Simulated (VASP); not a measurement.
# Potential calculation of CsClO2 (part 1 of 2)

CsClO2 (8 atoms in the cell), computed with Kohn-Sham DFT of a periodic cell, RPBE with D3, VASP PAW PBE potentials, recommended, no spin polarisation (VASP 6.6.1).

The structure derives from a Materials Project entry.

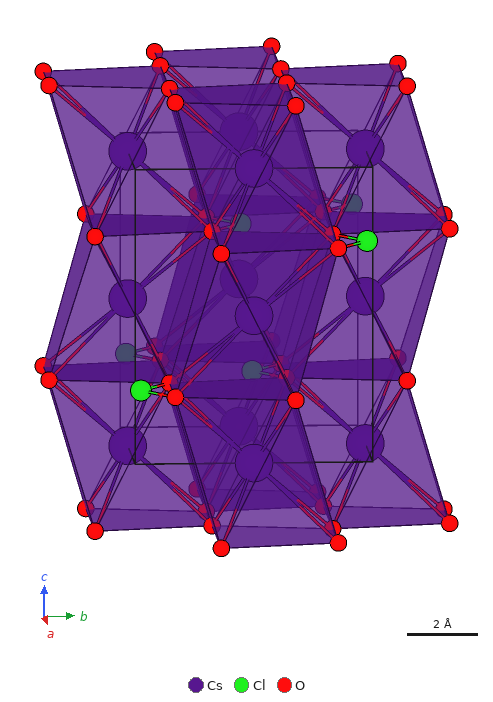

**Figure 1.** The structure as given in the input (polyhedral view of the cell 2 times as large as that of the calculation, set on its symmetry axes, seen at an oblique angle; polyhedra are completed across the faces of the cell).

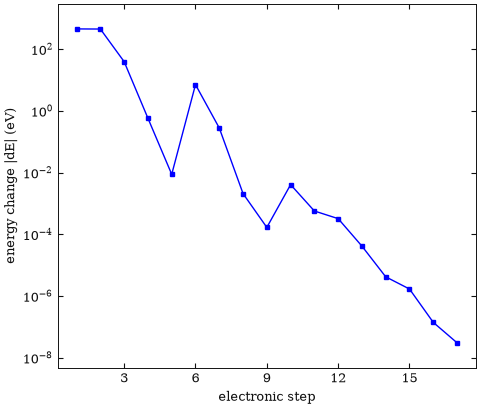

**Figure 2.** Convergence of the self-consistent field: energy change |dE| against the electronic step. It takes 17 electronic steps. The density is held fixed in the first few steps, and dE rises again when its update begins.

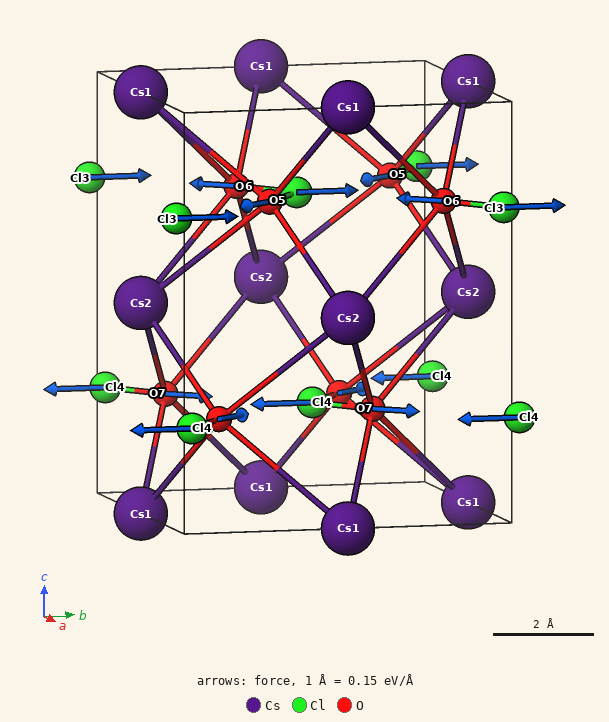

**Figure 3.** Forces on the atoms as blue arrows (ball-and-stick view of the cell 2 times as large as that of the calculation, set on its symmetry axes, seen slightly off an axis; atoms are numbered from 1 in the order of the input). The largest act on Cl3, Cl4 (0.20 eV/Å); all 4 O atoms (0.16 eV/Å). The geometry is not a stationary point of this energy.

These pictures come from the run below.

### INCAR
```
SYSTEM = CsClO2
ALGO     = Normal         ! electronic algorithm
EDIFF    = 1E-7           ! SCF threshold, eV
ENCUT    = 520            ! plane-wave cutoff, eV
GGA      = RP             ! functional
ISIF     = 2              ! what is computed and relaxed
ISMEAR   = 0              ! smearing method
IVDW     = 11             ! dispersion correction
LASPH    = .True.         ! aspherical terms in the spheres
LCHARG   = .True.         ! write CHGCAR
LREAL    = .False.        ! projectors in reciprocal space
LVHAR    = .True.       
LWAVE    = .False.        ! write WAVECAR
NELM     = 60             ! most SCF steps
PREC     = Accurate       ! precision mode
SIGMA    = 0.1            ! smearing width, eV
```

### KPOINTS
```
k-points
0
Gamma
  6 6 3
  0 0 0
```

### POSCAR
```
CsClO2
1.0
    3.3841850000     -3.4221460000      0.0000000000
    3.3841850000      3.4221460000      0.0000000000
    0.0000000000      0.0000000000      8.5735950000
Cs Cl O
2 2 4
Direct
    0.5000000000      0.5000000000      0.0000000000
    0.5000000000      0.5000000000      0.5000000000
    0.0241760000      0.9758240000      0.7500000000
    0.9758240000      0.0241760000      0.2500000000
    0.3487610000      0.0349920000      0.7500000000
    0.9650080000      0.6512390000      0.7500000000
    0.0349920000      0.3487610000      0.2500000000
    0.6512390000      0.9650080000      0.2500000000
```

Launch command:
```bash
cat potpaw_PBE.64/Cs_sv/POTCAR potpaw_PBE.64/Cl/POTCAR potpaw_PBE.64/O/POTCAR > POTCAR
mpirun -np 1 vasp_std > vasp.out
```

### OSZICAR
```
N       E                     dE             d eps       ncg     rms          rms(c)
DAV:   1     0.453802120595E+03    0.45380E+03   -0.26626E+04  1716   0.149E+03
DAV:   2     0.420674428354E+01   -0.44960E+03   -0.44319E+03  2287   0.303E+02
DAV:   3    -0.351353312354E+02   -0.39342E+02   -0.39245E+02  2061   0.103E+02
DAV:   4    -0.357135236887E+02   -0.57819E+00   -0.57623E+00  2239   0.134E+01
DAV:   5    -0.357223301976E+02   -0.88065E-02   -0.87989E-02  2087   0.166E+00    0.370E+01
DAV:   6    -0.286117325445E+02    0.71106E+01   -0.32014E+01  1784   0.380E+01    0.155E+01
DAV:   7    -0.288912642779E+02   -0.27953E+00   -0.48431E+00  2125   0.125E+01    0.113E+01
DAV:   8    -0.288933537040E+02   -0.20894E-02   -0.38242E-01  1927   0.400E+00    0.437E+00
DAV:   9    -0.288931859739E+02    0.16773E-03   -0.11057E-01  2214   0.205E+00    0.750E-01
DAV:  10    -0.288972652632E+02   -0.40793E-02   -0.14660E-02  2116   0.775E-01    0.357E-01
DAV:  11    -0.288978353574E+02   -0.57009E-03   -0.17643E-03  2259   0.262E-01    0.180E-01
DAV:  12    -0.288981579049E+02   -0.32255E-03   -0.50533E-04  1929   0.163E-01    0.259E-02
DAV:  13    -0.288981993762E+02   -0.41471E-04   -0.60243E-05  2306   0.502E-02    0.333E-02
DAV:  14    -0.288982035747E+02   -0.41985E-05   -0.15208E-05  1980   0.264E-02    0.962E-03
DAV:  15    -0.288982052636E+02   -0.16889E-05   -0.33491E-06  1896   0.147E-02    0.494E-03
DAV:  16    -0.288982054039E+02   -0.14028E-06   -0.33129E-07  1756   0.430E-03    0.846E-04
DAV:  17    -0.288982054344E+02   -0.30542E-07   -0.98993E-08  1204   0.250E-03
   1 F= -.30922447E+02 E0= -.30922447E+02  d E =-.866300E-13
```

### Parts of OUTCAR
```
SYSTEM = CsClO2
   EDIFF = 1E-7
   ENCUT = 520
   GGA = RP
   ISIF = 2
   ISMEAR = 0
   IVDW = 11
   LASPH = .True.
   LREAL = .False.
   NELM = 60
   PREC = Accurate
 IVDW          = 11
 VDW_S6        =  1.00000000  s6, scaling of the dipole-dipole dispersion
 VDW_S8        =  0.51400000  s8, scaling of the dipole-quadrupole dispersion
 VDW_RADIUS    = 50.20216178  two-body interaction cutoff (in Angstroms)
 VDW_CNRADIUS  = 21.16708996  CN, coordination number cutoff (in Angstroms)

 ion  position               nearest neighbor table
   1  0.500  0.500  0.000-
   2  0.500  0.500  0.500-
   3  0.024  0.976  0.750-   5 1.58   6 1.58
   4  0.976  0.024  0.250-   7 1.58   8 1.58
   5  0.349  0.035  0.750-   3 1.58
   6  0.965  0.651  0.750-   3 1.58
   7  0.035  0.349  0.250-   4 1.58
   8  0.651  0.965  0.250-   4 1.58

  LATTYP: Found a base centered orthorhombic cell.
 ALAT       =     6.7683700000
 B/A-ratio  =     1.0112171764
 C/A-ratio  =     1.2667148811

  Lattice vectors:

 A1 = (   3.3841850000,  -3.4221460000,   0.0000000000)
 A2 = (   3.3841850000,   3.4221460000,   0.0000000000)
 A3 = (   0.0000000000,   0.0000000000,   8.5735950000)

Analysis of symmetry for initial positions (statically):
=====================================================================
 Subroutine PRICEL returns:
 Original cell was already a primitive cell.

 Routine SETGRP: Setting up the symmetry group for a
 base centered orthorhombic supercell.

 Subroutine GETGRP returns: Found  8 space group operations
 (whereof  4 operations were pure point group operations)
 out of a pool of  8 trial point group operations.

The static configuration has the point symmetry C_2h.
 The point group associated with its full space group is D_2h.

Analysis of symmetry for dynamics (positions and initial velocities):
=====================================================================
 Subroutine PRICEL returns:
 Original cell was already a primitive cell.

 Routine SETGRP: Setting up the symmetry group for a
 base centered orthorhombic supercell.

 Subroutine GETGRP returns: Found  8 space group operations
 (whereof  4 operations were pure point group operations)
 out of a pool of  8 trial point group operations.

The dynamic configuration has the point symmetry C_2h.
 The point group associated with its full space group is D_2h.

 Subroutine INISYM returns: Found  8 space group operations
 (whereof  4 operations are pure point group operations),
 and found     1 'primitive' translations

----------------------------------------------------------------------------------------

                                     Primitive cell

  volume of cell :     198.5846

  direct lattice vectors                    reciprocal lattice vectors
     3.384185000 -3.422146000  0.000000000     0.147746060 -0.146107150  0.000000000
     3.384185000  3.422146000  0.000000000     0.147746060  0.146107150  0.000000000
     0.000000000  0.000000000  8.573595000     0.000000000  0.000000000  0.116637187

  length of vectors
     4.812877659  4.812877659  8.573595000     0.207788829  0.207788829  0.116637187

  position of ions in fractional coordinates (direct lattice)
     0.500000000  0.500000000  0.000000000
     0.500000000  0.500000000  0.500000000
     0.024176000  0.975824000  0.750000000
     0.975824000  0.024176000  0.250000000
     0.348761000  0.034992000  0.750000000
     0.965008000  0.651239000  0.750000000
     0.034992000  0.348761000  0.250000000
     0.651239000  0.965008000  0.250000000

  ion indices of the primitive-cell ions
   primitive index   ion index
                 1           1
                 2           2
                 3           3
                 4           4
                 5           5
                 6           6
                 7           7
                 8           8

----------------------------------------------------------------------------------------

 KPOINTS: k-points

Automatic generation of k-mesh.
 Grid dimensions read from file:
 generate k-points for:    6    6    3

 Generating k-lattice:

  Cartesian coordinates                     Fractional coordinates (reciprocal lattice)
     0.024624343 -0.024351192  0.000000000     0.166666667  0.000000000  0.000000000
     0.024624343  0.024351192  0.000000000     0.000000000  0.166666667  0.000000000
     0.000000000  0.000000000  0.038879062     0.000000000  0.000000000  0.333333333

  Length of vectors
     0.034631472  0.034631472  0.038879062

  Shift w.r.t. Gamma in fractional coordinates (k-lattice)
     0.000000000  0.000000000  0.000000000

 Subroutine IBZKPT returns following result:
 ===========================================

 Found     26 irreducible k-points:

 Following reciprocal coordinates:
            Coordinates               Weight
  0.000000  0.000000  0.000000      1.000000
  0.166667 -0.000000  0.000000      4.000000
  0.333333  0.000000  0.000000      4.000000
  0.500000 -0.000000  0.000000      2.000000
  0.166667  0.166667  0.000000      2.000000
  0.333333  0.166667  0.000000      4.000000
  0.500000  0.166667  0.000000      4.000000
 -0.333333  0.166667  0.000000      4.000000
 -0.166667  0.166667  0.000000      2.000000
  0.333333  0.333333  0.000000      2.000000
  0.500000  0.333333  0.000000      4.000000
 -0.333333  0.333333  0.000000      2.000000
  0.500000  0.500000  0.000000      1.000000
  0.000000  0.000000  0.333333      2.000000
  0.166667 -0.000000  0.333333      8.000000
  0.333333  0.000000  0.333333      8.000000
  0.500000 -0.000000  0.333333      4.000000
  0.166667  0.166667  0.333333      4.000000
  0.333333  0.166667  0.333333      8.000000
  0.500000  0.166667  0.333333      8.000000
 -0.333333  0.166667  0.333333      8.000000
 -0.166667  0.166667  0.333333      4.000000
  0.333333  0.333333  0.333333      4.000000
  0.500000  0.333333  0.333333      8.000000
 [... further k-points ...]
   k-points           NKPTS =     26   k-points in BZ     NKDIM =     26   number of bands    NBANDS=     33
   number of dos      NEDOS =    301   number of ions     NIONS =      8
   total plane-waves  NPLWV =  82944
   dimension x,y,z NGX =    36 NGY =   36 NGZ =   64
   dimension x,y,z NGXF=    72 NGYF=   72 NGZF=  128
   ions per type =               2   2   4
   NGX,Y,Z   is equivalent  to a cutoff of  12.44, 12.44, 12.41 a.u.
   NGXF,Y,Z  is equivalent  to a cutoff of  24.87, 24.87, 24.82 a.u.
 SYSTEM =  CsClO2
   PREC   = accura    normal or accurate (medium, high low for compatibility)
   ISTART =      0    job   : 0-new  1-cont  2-samecut
   ICHARG =      2    charge: 1-file 2-atom 10-const
   ISPIN  =      1    spin polarized calculation?
   LNONCOLLINEAR =      F non collinear calculations
   LSORBIT =      F    spin-orbit coupling
   LASPH  =      T    aspherical Exc in radial PAW
   ENCUT  =  520.0 eV  38.22 Ry    6.18 a.u.   8.95  8.95 15.94*2*pi/ulx,y,z
   NELM   =     60;   NELMIN=  2; NELMDL= -5     # of ELM steps
   EDIFF  = 0.1E-06   stopping-criterion for ELM
   LREAL  =      F    real-space projection
   EDIFFG = 0.1E-05   stopping-criterion for IOM
   NSW    =      0    number of steps for IOM
   IBRION =     -1    ionic relax: 0-MD 1-quasi-New 2-CG
   NFREE  =      0    steps in history (QN), initial steepest desc. (CG)
   ISIF   =      2    stress and relaxation
   ISYM   =      2    0-nonsym 1-usesym 2-fastsym
   POTIM  = 0.5000    time-step for ionic-motion
   TEBEG  =    0.0;   TEEND  =   0.0 temperature during run
   PSTRESS=    0.0 pullay stress
   NELECT =      56.0000    total number of electrons
   NUPDOWN=      -1.0000    fix difference up-down
   EMIN   =  10.00;   EMAX   =-10.00  energy-range for DOS
   EFERMI =   0.00;   METHOD = LEGACY
   ISMEAR =     0;   SIGMA  =   0.10  broadening in eV -4-tet -1-fermi 0-gaus
   EFERMI_NEDOS =   21; number of points for ismear=-14 and -15
   IALGO  =     38    algorithm
   IMIX   =      4    mixing-type and parameters
     AMIX     =   0.40;   BMIX     =  1.00
     AMIX_MAG =   1.60;   BMIX_MAG =  1.00
  volume/ion in A,a.u.               =      24.82       167.51
  Fermi-wavevector in a.u.,A,eV,Ry     =   1.073550  2.028715 15.680848  1.152510
  Thomas-Fermi vector in A             =   2.209353
   LORBIT       =      0    0 simple, 1 ext, 2 COOP (PROOUT), +10 PAW based schemes
   GGA     = RP    functional components
   LHFCALC =     F    Hartree Fock is set to
```

Time and hardware: the VASP run behind this (8 atoms in its input) needed 99 s of wall time on one MPI rank of Intel Xeon Platinum 8488C (Sapphire Rapids). The host was shared with other jobs, which can slow a run.
